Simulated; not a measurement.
# Na started in the widest void in zincblende HgS, 65 atoms, charge +1, part 2 of 2

PAW. Earlier steps stand in the parts before.

### 4 Elastic band between the two sites

Contents of in.yaml:

```yaml
crystal:
  lattice:
    - [11.754090, 0.000000, 0.000000]
    - [0.000000, 11.754090, 0.000000]
    - [0.000000, 0.000000, 11.754090]
  atoms:
    - { symbol: Hg, position: [0.001898, 0.002080, 0.001935] }
    - { symbol: Hg, position: [0.997458, 0.997653, 0.496044] }
    - { symbol: Hg, position: [0.997543, 0.495923, 0.997669] }
    - { symbol: Hg, position: [0.002333, 0.496953, 0.502587] }
    - { symbol: Hg, position: [0.495933, 0.997204, 0.997903] }
    - { symbol: Hg, position: [0.502593, 0.002251, 0.497267] }
    - { symbol: Hg, position: [0.497230, 0.502845, 0.001902] }
    - { symbol: Hg, position: [0.514893, 0.512567, 0.516101] }
    - { symbol: Hg, position: [0.254643, 0.250026, 0.004207] }
    - { symbol: Hg, position: [0.254937, 0.209484, 0.522069] }
    - { symbol: Hg, position: [0.259327, 0.752431, 0.996328] }
    - { symbol: Hg, position: [0.253674, 0.747876, 0.501922] }
    - { symbol: Hg, position: [0.758633, 0.251881, 0.994698] }
    - { symbol: Hg, position: [0.746181, 0.249069, 0.497165] }
    - { symbol: Hg, position: [0.750942, 0.749302, 0.000741] }
    - { symbol: Hg, position: [0.756612, 0.751487, 0.496742] }
    - { symbol: Hg, position: [0.249873, 0.003924, 0.254720] }
    - { symbol: Hg, position: [0.252008, 0.994982, 0.758554] }
    - { symbol: Hg, position: [0.211216, 0.524107, 0.256061] }
    - { symbol: Hg, position: [0.249336, 0.497331, 0.745951] }
    - { symbol: Hg, position: [0.752521, 0.996233, 0.260099] }
    - { symbol: Hg, position: [0.749255, 0.000456, 0.751074] }
    - { symbol: Hg, position: [0.747651, 0.501958, 0.254016] }
    - { symbol: Hg, position: [0.751553, 0.497129, 0.756816] }
    - { symbol: Hg, position: [0.004340, 0.255404, 0.249731] }
    - { symbol: Hg, position: [0.995961, 0.260275, 0.752450] }
    - { symbol: Hg, position: [0.994601, 0.758541, 0.251938] }
    - { symbol: Hg, position: [0.000479, 0.751144, 0.749360] }
    - { symbol: Hg, position: [0.523143, 0.255963, 0.209107] }
    - { symbol: Hg, position: [0.501744, 0.253481, 0.748243] }
    - { symbol: Hg, position: [0.497084, 0.745787, 0.249781] }
    - { symbol: Hg, position: [0.496580, 0.756746, 0.751697] }
    - { symbol: S, position: [0.125385, 0.125459, 0.125531] }
    - { symbol: S, position: [0.113660, 0.115421, 0.636032] }
    - { symbol: S, position: [0.115171, 0.635791, 0.114075] }
    - { symbol: S, position: [0.124288, 0.624738, 0.624349] }
    - { symbol: S, position: [0.635997, 0.113733, 0.115324] }
    - { symbol: S, position: [0.624299, 0.124447, 0.624775] }
    - { symbol: S, position: [0.624591, 0.624333, 0.124526] }
    - { symbol: S, position: [0.633093, 0.633413, 0.633248] }
    - { symbol: S, position: [0.369708, 0.381695, 0.129728] }
    - { symbol: S, position: [0.373778, 0.372020, 0.618311] }
    - { symbol: S, position: [0.373815, 0.875506, 0.127607] }
    - { symbol: S, position: [0.373886, 0.877855, 0.622668] }
    - { symbol: S, position: [0.873514, 0.375576, 0.126754] }
    - { symbol: S, position: [0.870001, 0.375134, 0.622280] }
    - { symbol: S, position: [0.871911, 0.877550, 0.123213] }
    - { symbol: S, position: [0.874263, 0.875163, 0.625364] }
    - { symbol: S, position: [0.381368, 0.129792, 0.369528] }
    - { symbol: S, position: [0.375512, 0.126598, 0.874093] }
    - { symbol: S, position: [0.373057, 0.618010, 0.374893] }
    - { symbol: S, position: [0.374736, 0.622453, 0.870223] }
    - { symbol: S, position: [0.876082, 0.127617, 0.373775] }
    - { symbol: S, position: [0.877517, 0.123155, 0.871797] }
    - { symbol: S, position: [0.877709, 0.622617, 0.374089] }
    - { symbol: S, position: [0.875289, 0.625444, 0.874608] }
    - { symbol: S, position: [0.130065, 0.369921, 0.381288] }
    - { symbol: S, position: [0.127477, 0.373925, 0.875857] }
    - { symbol: S, position: [0.126631, 0.873729, 0.375614] }
    - { symbol: S, position: [0.123068, 0.872104, 0.877405] }
    - { symbol: S, position: [0.618115, 0.373873, 0.372553] }
    - { symbol: S, position: [0.622727, 0.374012, 0.877646] }
    - { symbol: S, position: [0.622287, 0.870330, 0.375012] }
    - { symbol: S, position: [0.625332, 0.874321, 0.875258] }
    - { symbol: Na, position: [0.371206, 0.370671, 0.370788] }
  symmetry: { detect: false }
kpoints:
  mp_grid: { grid: [1, 1, 1], shift: [0.25, 0.25, 0.25] }
hamiltonian:
  xc: pbesol
total_charge: 1
scf:
  occupations: { method: fermi_dirac, width: 0.01 }
neb:
  images: 5
  f_tol: 0.06
  max_iterations: 90
  relax_end_points: true
  final_atoms:
    - { symbol: Hg, position: [0.001898, 0.002080, 0.001935] }
    - { symbol: Hg, position: [0.997458, 0.997653, 0.496044] }
    - { symbol: Hg, position: [0.997543, 0.495923, 0.997669] }
    - { symbol: Hg, position: [0.002333, 0.496953, 0.502587] }
    - { symbol: Hg, position: [0.495933, 0.997204, 0.997903] }
    - { symbol: Hg, position: [0.502593, 0.002251, 0.497267] }
    - { symbol: Hg, position: [0.497230, 0.502845, 0.001902] }
    - { symbol: Hg, position: [0.514893, 0.512567, 0.516101] }
    - { symbol: Hg, position: [0.254643, 0.250026, 0.004207] }
    - { symbol: Hg, position: [0.254937, 0.209484, 0.522069] }
    - { symbol: Hg, position: [0.259327, 0.752431, 0.996328] }
    - { symbol: Hg, position: [0.253674, 0.747876, 0.501922] }
    - { symbol: Hg, position: [0.758633, 0.251881, 0.994698] }
    - { symbol: Hg, position: [0.746181, 0.249069, 0.497165] }
    - { symbol: Hg, position: [0.750942, 0.749302, 0.000741] }
    - { symbol: Hg, position: [0.756612, 0.751487, 0.496742] }
    - { symbol: Hg, position: [0.249873, 0.003924, 0.254720] }
    - { symbol: Hg, position: [0.252008, 0.994982, 0.758554] }
    - { symbol: Hg, position: [0.211216, 0.524107, 0.256061] }
    - { symbol: Hg, position: [0.249336, 0.497331, 0.745951] }
    - { symbol: Hg, position: [0.752521, 0.996233, 0.260099] }
    - { symbol: Hg, position: [0.749255, 0.000456, 0.751074] }
    - { symbol: Hg, position: [0.747651, 0.501958, 0.254016] }
    - { symbol: Hg, position: [0.751553, 0.497129, 0.756816] }
    - { symbol: Hg, position: [0.004340, 0.255404, 0.249731] }
    - { symbol: Hg, position: [0.995961, 0.260275, 0.752450] }
    - { symbol: Hg, position: [0.994601, 0.758541, 0.251938] }
    - { symbol: Hg, position: [0.000479, 0.751144, 0.749360] }
    - { symbol: Hg, position: [0.523143, 0.255963, 0.209107] }
    - { symbol: Hg, position: [0.501744, 0.253481, 0.748243] }
    - { symbol: Hg, position: [0.497084, 0.745787, 0.249781] }
    - { symbol: Hg, position: [0.496580, 0.756746, 0.751697] }
    - { symbol: S, position: [0.125385, 0.125459, 0.125531] }
    - { symbol: S, position: [0.113660, 0.115421, 0.636032] }
    - { symbol: S, position: [0.115171, 0.635791, 0.114075] }
    - { symbol: S, position: [0.124288, 0.624738, 0.624349] }
    - { symbol: S, position: [0.635997, 0.113733, 0.115324] }
    - { symbol: S, position: [0.624299, 0.124447, 0.624775] }
    - { symbol: S, position: [0.624591, 0.624333, 0.124526] }
    - { symbol: S, position: [0.633093, 0.633413, 0.633248] }
    - { symbol: S, position: [0.369708, 0.381695, 0.129728] }
    - { symbol: S, position: [0.373778, 0.372020, 0.618311] }
    - { symbol: S, position: [0.373815, 0.875506, 0.127607] }
    - { symbol: S, position: [0.373886, 0.877855, 0.622668] }
    - { symbol: S, position: [0.873514, 0.375576, 0.126754] }
    - { symbol: S, position: [0.870001, 0.375134, 0.622280] }
    - { symbol: S, position: [0.871911, 0.877550, 0.123213] }
    - { symbol: S, position: [0.874263, 0.875163, 0.625364] }
    - { symbol: S, position: [0.381368, 0.129792, 0.369528] }
    - { symbol: S, position: [0.375512, 0.126598, 0.874093] }
    - { symbol: S, position: [0.373057, 0.618010, 0.374893] }
    - { symbol: S, position: [0.374736, 0.622453, 0.870223] }
    - { symbol: S, position: [0.876082, 0.127617, 0.373775] }
    - { symbol: S, position: [0.877517, 0.123155, 0.871797] }
    - { symbol: S, position: [0.877709, 0.622617, 0.374089] }
    - { symbol: S, position: [0.875289, 0.625444, 0.874608] }
    - { symbol: S, position: [0.130065, 0.369921, 0.381288] }
    - { symbol: S, position: [0.127477, 0.373925, 0.875857] }
    - { symbol: S, position: [0.126631, 0.873729, 0.375614] }
    - { symbol: S, position: [0.123068, 0.872104, 0.877405] }
    - { symbol: S, position: [0.618115, 0.373873, 0.372553] }
    - { symbol: S, position: [0.622727, 0.374012, 0.877646] }
    - { symbol: S, position: [0.622287, 0.870330, 0.375012] }
    - { symbol: S, position: [0.625332, 0.874321, 0.875258] }
    - { symbol: Na, position: [0.246206, 0.245671, 0.245788] }
```

On the command line:

```sh
dft run in.yaml --threads 8 --pin off --max-ram 118750MiB --runs-dir r --events-out ev --progress --plain --backend cuda --devices 0, --max-vram 170GiB
```

From the report of the run (the log itself wasn't saved):

| item | value |
| --- | --- |
| plane waves | 31559 |
| k points | 1 |
| bands | 504 |
| electrons | 840 |
| SCF iterations of the last step | 6 |
| free energy (eV) | -467189.9039 |
| E at zero smearing (eV) | -467189.9039 |
| Fermi energy (eV) | 8.403 |
| largest force (eV/Å) | 0.010 on atom 54 |

Wall time 32 s (1 × NVIDIA GB200 with 8 threads of Arm Neoverse-V2, shared host); peak host memory 3.2 GiB.

Images of the final band:

| image | path (Å) | energy (eV) | Na65: x | y | z (Å) |
| --- | --- | --- | --- | --- | --- |
| 0 | 0.00 | 0.000 | 4.361 | 4.356 | 4.358 |
| 1 | 0.60 | 0.058 | 4.202 | 4.202 | 4.203 |
| 2 | 1.20 | 0.264 | 3.915 | 3.915 | 3.916 |
| 3 | 1.80 | 0.394 | 3.580 | 3.581 | 3.582 |
| 4 | 2.47 | 0.257 | 3.236 | 3.236 | 3.237 |
| 5 | 3.13 | 0.129 | 3.026 | 3.027 | 3.027 |
| 6 | 3.80 | 0.098 | 2.950 | 2.951 | 2.952 |

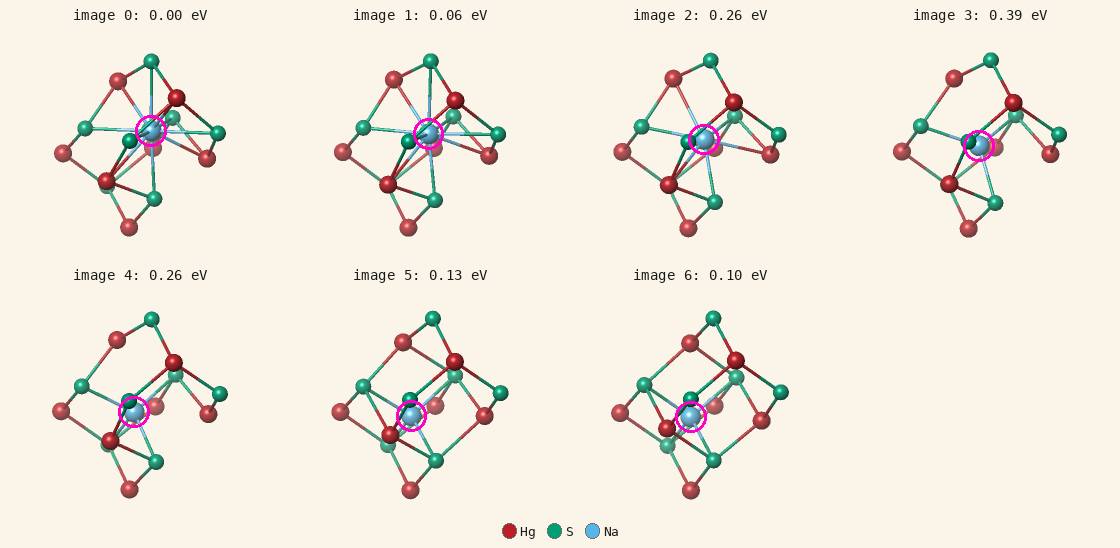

The atoms about the path in each image; Na65 is ringed.

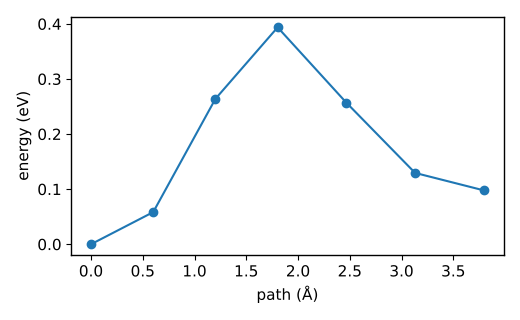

Energy along the path.

At the highest image the nearest atoms to Na65 are S57 at 2.57 Å, S41 at 2.57 Å, S49 at 2.57 Å, Hg10 at 2.98 Å, Hg19 at 2.98 Å.

The barrier read from these images is 0.39 eV, at the single k point (¼, ¼, ¼) in a cell of 65 atoms.

### 5 Single point with HSE06

Contents of in.yaml:

```yaml
crystal:
  lattice:
    - [11.754090, 0.000000, 0.000000]
    - [0.000000, 11.754090, 0.000000]
    - [0.000000, 0.000000, 11.754090]
  atoms:
    - { symbol: Hg, position: [0.008249, 0.008258, 0.008328] }
    - { symbol: Hg, position: [0.995934, 0.995716, 0.496482] }
    - { symbol: Hg, position: [0.995720, 0.496445, 0.995998] }
    - { symbol: Hg, position: [0.991262, 0.509327, 0.512114] }
    - { symbol: Hg, position: [0.496412, 0.995943, 0.995770] }
    - { symbol: Hg, position: [0.512023, 0.991284, 0.509391] }
    - { symbol: Hg, position: [0.509303, 0.512029, 0.991367] }
    - { symbol: Hg, position: [0.495404, 0.495450, 0.495485] }
    - { symbol: Hg, position: [0.261334, 0.251453, 0.001215] }
    - { symbol: Hg, position: [0.271067, 0.201190, 0.533780] }
    - { symbol: Hg, position: [0.259990, 0.748417, 0.998684] }
    - { symbol: Hg, position: [0.255327, 0.749710, 0.502687] }
    - { symbol: Hg, position: [0.761549, 0.247510, 0.992725] }
    - { symbol: Hg, position: [0.748971, 0.245606, 0.497135] }
    - { symbol: Hg, position: [0.755313, 0.751354, 0.999516] }
    - { symbol: Hg, position: [0.750011, 0.746056, 0.502430] }
    - { symbol: Hg, position: [0.251423, 0.001166, 0.261413] }
    - { symbol: Hg, position: [0.247486, 0.992652, 0.761624] }
    - { symbol: Hg, position: [0.201140, 0.533702, 0.271141] }
    - { symbol: Hg, position: [0.245569, 0.497071, 0.749057] }
    - { symbol: Hg, position: [0.748391, 0.998617, 0.260057] }
    - { symbol: Hg, position: [0.751341, 0.999457, 0.755402] }
    - { symbol: Hg, position: [0.749702, 0.502615, 0.255395] }
    - { symbol: Hg, position: [0.746031, 0.502348, 0.750099] }
    - { symbol: Hg, position: [0.001122, 0.261341, 0.251514] }
    - { symbol: Hg, position: [0.998608, 0.259980, 0.748475] }
    - { symbol: Hg, position: [0.992630, 0.761557, 0.247580] }
    - { symbol: Hg, position: [0.999426, 0.755339, 0.751418] }
    - { symbol: Hg, position: [0.533675, 0.271064, 0.201252] }
    - { symbol: Hg, position: [0.502618, 0.255332, 0.749777] }
    - { symbol: Hg, position: [0.497058, 0.749003, 0.245645] }
    - { symbol: Hg, position: [0.502335, 0.750015, 0.746118] }
    - { symbol: S, position: [0.131650, 0.131687, 0.131733] }
    - { symbol: S, position: [0.114258, 0.113602, 0.634388] }
    - { symbol: S, position: [0.113599, 0.634342, 0.114336] }
    - { symbol: S, position: [0.124841, 0.628278, 0.627454] }
    - { symbol: S, position: [0.634304, 0.114270, 0.113673] }
    - { symbol: S, position: [0.627380, 0.124864, 0.628339] }
    - { symbol: S, position: [0.628263, 0.627381, 0.124931] }
    - { symbol: S, position: [0.619526, 0.619540, 0.619605] }
    - { symbol: S, position: [0.378031, 0.388893, 0.116735] }
    - { symbol: S, position: [0.370415, 0.370241, 0.622284] }
    - { symbol: S, position: [0.372116, 0.876918, 0.126042] }
    - { symbol: S, position: [0.373078, 0.875838, 0.627390] }
    - { symbol: S, position: [0.871278, 0.376096, 0.124457] }
    - { symbol: S, position: [0.868243, 0.374438, 0.623448] }
    - { symbol: S, position: [0.871638, 0.882559, 0.122125] }
    - { symbol: S, position: [0.871184, 0.873285, 0.624477] }
    - { symbol: S, position: [0.388874, 0.116659, 0.378121] }
    - { symbol: S, position: [0.376068, 0.124408, 0.871340] }
    - { symbol: S, position: [0.370216, 0.622218, 0.370470] }
    - { symbol: S, position: [0.374428, 0.623367, 0.868335] }
    - { symbol: S, position: [0.876880, 0.125971, 0.372207] }
    - { symbol: S, position: [0.882552, 0.122062, 0.871717] }
    - { symbol: S, position: [0.875817, 0.627325, 0.373161] }
    - { symbol: S, position: [0.873250, 0.624417, 0.871262] }
    - { symbol: S, position: [0.116632, 0.378047, 0.388961] }
    - { symbol: S, position: [0.125961, 0.372131, 0.876971] }
    - { symbol: S, position: [0.124401, 0.871275, 0.376149] }
    - { symbol: S, position: [0.122036, 0.871654, 0.882628] }
    - { symbol: S, position: [0.622179, 0.370439, 0.370298] }
    - { symbol: S, position: [0.627316, 0.373089, 0.875909] }
    - { symbol: S, position: [0.623360, 0.868261, 0.374514] }
    - { symbol: S, position: [0.624393, 0.871193, 0.873331] }
    - { symbol: Na, position: [0.304621, 0.304649, 0.304725] }
  symmetry: { detect: false }
kpoints:
  mp_grid: { grid: [1, 1, 1], shift: [0.25, 0.25, 0.25] }
hamiltonian:
  xc: hse06
total_charge: 1
scf:
  occupations: { method: fermi_dirac, width: 0.01 }
output:
  forces: true
  eigenvalues: true
  populations: true
  charged_corrections: { epsilon: 18 }
  eigenstates: { kpoints: [[0.25, 0.25, 0.25]], e_range: [-6.0, 6.0], localisation: true }
```

On the command line:

```sh
dft run in.yaml --threads 8 --pin off --max-ram 118750MiB --runs-dir r --events-out ev --progress --plain --backend cuda --devices 0, --max-vram 170GiB
```

The log of this run was not kept. Its report gave:

| item | value |
| --- | --- |
| plane waves | 31559 |
| k points | 1 |
| bands | 504 |
| electrons | 840 |
| SCF iterations | 20 |
| outer exchange loops | 2 |
| free energy (eV) | -472525.6341 |
| E at zero smearing (eV) | -472525.6341 |
| Fermi energy (eV) | 8.335 |
| largest force (eV/Å) | 0.117 on atom 41 |
| monopole term (eV) | 0.097 |

It took 33 s on 1 × NVIDIA GB200 with 8 threads of Arm Neoverse-V2, shared host; peak host memory 5.1 GiB.

Spacing of the frontier levels at the single k point (¼, ¼, ¼): 1.82 eV (7.425 to 9.240 eV).

Frontier states and how far they spread:

| level (eV) | spin | filling | atoms sharing it | main element | its share | largest atom |
| --- | --- | --- | --- | --- | --- | --- |
| -0.54 | both | 2.00 | 35.8 | S | 0.71 | – |
| -0.53 | both | 2.00 | 38.2 | S | 0.71 | – |
| -0.41 | both | 2.00 | 43.1 | S | 0.75 | – |
| -0.41 | both | 2.00 | 42.8 | S | 0.74 | – |
| -0.37 | both | 2.00 | 43.8 | S | 0.74 | – |
| -0.01 | both | 2.00 | 49.0 | S | 0.76 | – |
| 0.00 | both | 2.00 | 49.4 | S | 0.76 | – |
| 1.82 | both | 0.00 | 63.5 | S | 0.51 | – |

### 6 Summary of results

What follows sums up all 2 parts.

| level | time | top filled to lowest empty (eV) |
| --- | --- | --- |
| PBEsol, relaxation | 10 s (GPU) | 0.93 |
| HSE06 | 33 s (GPU) | 1.77 |
| HSE06, at the band's top | 33 s (GPU) | 1.82 |

| quantity | value |
| --- | --- |
| relaxation | 12 recorded steps, 1.26 eV gained |
| largest shift | 0.55 Å (Hg29) |
| barrier forwards, backwards | 0.39, 0.30 eV |
| jump | Na by 2.44 Å |
| band iterations | 10 |
| top less start by HSE06 | 0.43 eV |

Relaxation gains 1.26 eV, with shifts up to 0.55 Å (Hg29). The PBEsol barrier is 0.39 eV forwards and 0.30 eV back, about 15 times kT at 300 K, without charge corrections. The cell's size and k points aren't converged for it. The top is a first-order saddle. On the same two geometries HSE06 gives 0.43 eV. At the same k points, PBEsol gives a spacing 0.84 eV smaller than the 1.77 eV of HSE06. In a defect cell this spacing can involve defect levels, so it need not be the gap. Spin–orbit coupling is left out, which matters for the band edges of the heavier elements here.
